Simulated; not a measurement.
## Electronic structure of CH$_{4}$ClNSi (SMILES N=C([SiH3])Cl) in real space

The calculation's input:

```
crystal:
  periodic: [false, false, false]
  atoms:
    - { symbol: "N", position_ang: [-0.1172, 1.4289, -0.9579] }
    - { symbol: C, position_ang: [-0.4699, 0.3105, -0.4888] }
    - { symbol: Si, position_ang: [-2.0522, -0.47347, -0.99968] }
    - { symbol: Cl, position_ang: [0.45571, -0.4246, 0.64612] }
    - { symbol: H, position_ang: [-0.9143, 1.7399, -1.6347] }
    - { symbol: H, position_ang: [-2.99104, -0.64563, 0.13602] }
    - { symbol: H, position_ang: [-1.88964, -1.80744, -1.61437] }
    - { symbol: H, position_ang: [-2.85152, 0.36474, -2.04347] }
basis:
  gaussian: { orbitals: def2-SVP }
hamiltonian:
  xc: blyp
relax:
  f_tol: 0.015
  max_steps: 40
output:
  orbitals: {}
```

Launched as:

```sh
dft run input.yaml --threads 1 --pin off --max-ram 2048MiB --backend cpu --events-out ev --progress --plain --runs-dir out
```

The fields are those of the relaxed geometry.

All numbers below come from RKS BLYP/def2-SVP.

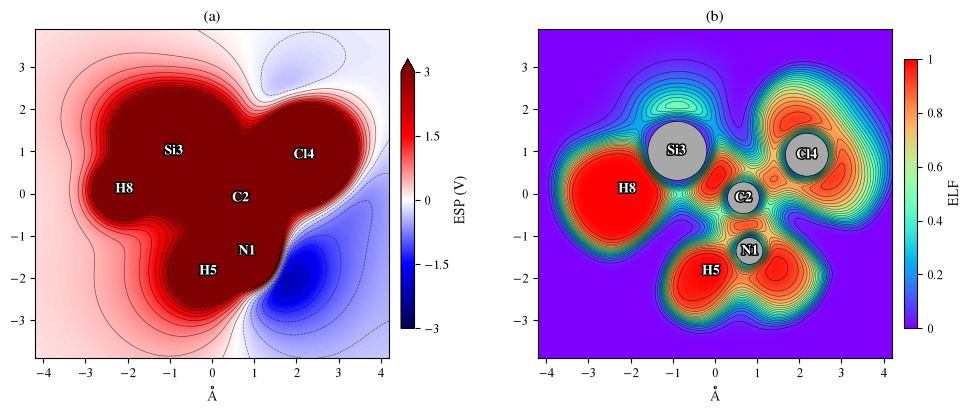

Figure 1. (a) electrostatic potential; (b) electron localisation function on the plane of atoms C2, N1 and H5. Grey discs cover the atomic cores in the ELF map.

Question: Interpret the plot.

Answer:
- The section cuts through N, C, Si, Cl and H sites.
- C–N (1.27 Å): the ELF peaks at about 0.90 between the atoms; a short, multiple covalent bond.
- C–Cl (1.82 Å): the ELF peaks at about 0.85 between the atoms; a shared electron pair.
- C–Si (1.92 Å): the ELF peaks at about 1 between the atoms (a shared electron pair).
- N–H (1.04 Å): the ELF climbs to about 1 towards the hydrogen, as it does in any bond to H; an ordinary covalent bond to hydrogen.
- Si–H (1.50 Å): the ELF climbs to about 1 towards the hydrogen.
- The ELF also peaks beside N1 and Cl4, away from the bonds: lone-pair regions.
- In this plane, outside the dense part of the molecule, the potential is most negative (−2.1 V) near N1.

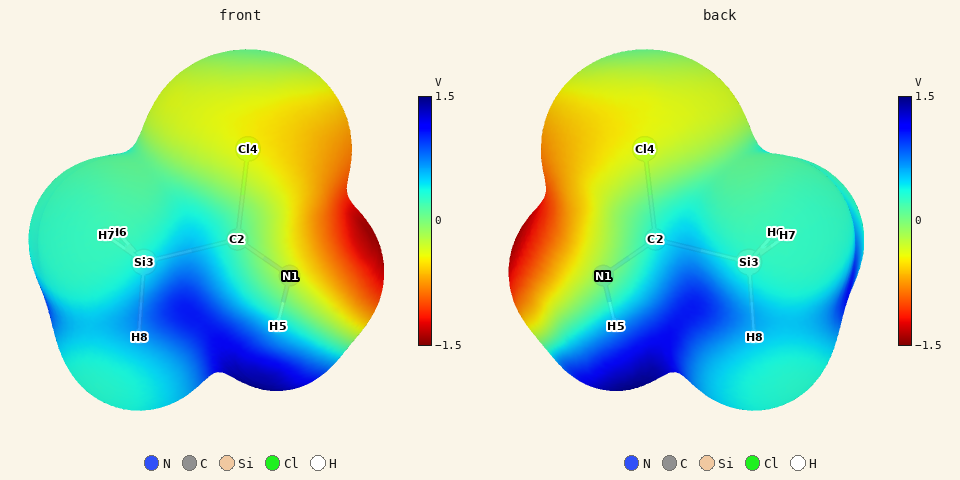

Figure 2. The molecular electrostatic potential painted on the density surface at 0.001 e/bohr³, seen from the front and from behind; the colour scale runs from red (negative) to blue (positive).

Question: Where is the surface potential most negative and most positive?

Answer: The most negative region (about −1.4 V, or −32 kcal/mol for a unit charge) lies over N1, the most positive (about +1.4 V, or +32 kcal/mol for a unit charge) over H5. N1 is a likely acceptor of a hydrogen bond.

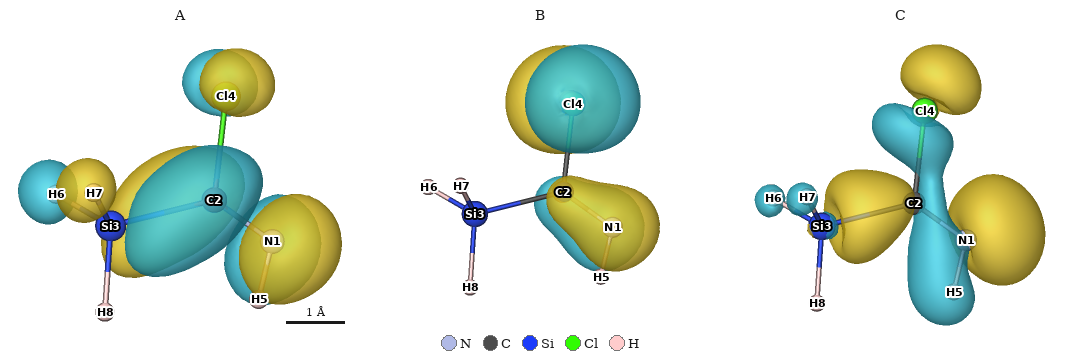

Figure 3. Three frontier orbitals at ±0.1 Å⁻³ᐟ² (yellow and cyan are the two phases), in no order.

Question: Order the three orbitals by energy and name them.

Answer: B is the HOMO−1 (−6.91 eV). Its weight (Hirshfeld) is mainly on Cl4 (about 65 %), N1 (about 20 %) and C2 (about 10 %); largely a lone pair of Cl4. C is the HOMO (−6.31 eV). Its weight (Hirshfeld) is mainly on N1 (about 55 %), Cl4 (about 15 %), C2 (about 15 %) and Si3 (about 10 %). A is the LUMO (−1.92 eV). Its weight (Hirshfeld) is mainly on N1 (about 35 %), C2 (about 35 %) and Cl4 (about 10 %); π-antibonding (π*) across N1–C2.

Question: What is the HOMO–LUMO gap?

Answer: 4.39 eV between the orbital energies.

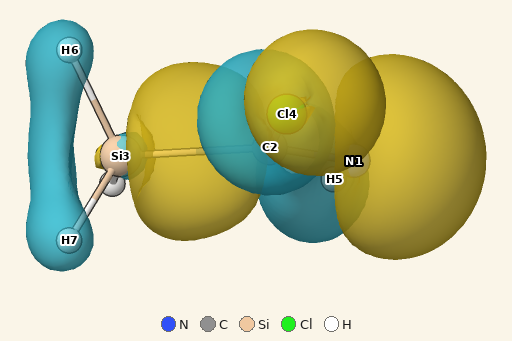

Figure 4. The HOMO at ±0.08 Å⁻³ᐟ² (yellow and cyan are the two phases), seen from one side.

Question: Where does this orbital lie, and at what energy?

Answer: It lies mainly on N1 (about 55 %), Cl4 (about 15 %), C2 (about 15 %) and Si3 (about 10 %). Its energy is −6.31 eV.

Run time: the BLYP/def2-SVP relaxation behind this (8 atoms in its input) took 30 s (wall time) on one thread of AMD EPYC 7R43 (Zen 3), with a peak memory of 0.16 GiB. The host was shared with other jobs. The program was a development build.
